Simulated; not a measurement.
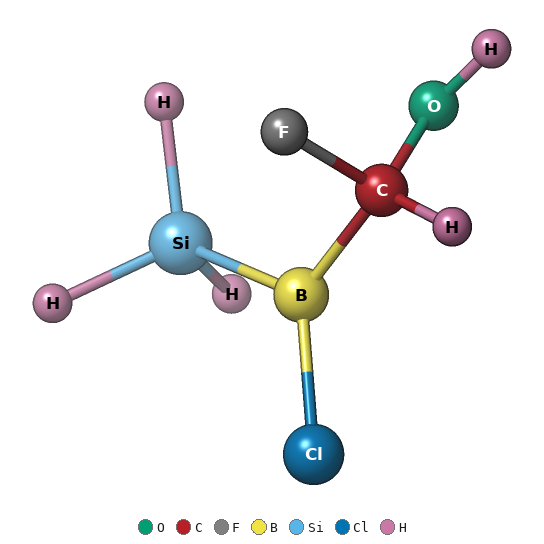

Distant atoms are faded towards the background colour. The geometry was computed by an optimisation with PBE-D4/def2-SVP. No frequency run is at hand to confirm it as a minimum.

Which symmetry elements does this geometry have?

It has no symmetry element but the identity, so the point group is C1. The group has 1 operation. The geometry is chiral, and symmetry allows a dipole moment.

Time and hardware: the run behind this (11 atoms in its input) took 40 s of wall time on 4 threads of Arm Neoverse V1. The host was shared, and the program was a development build.
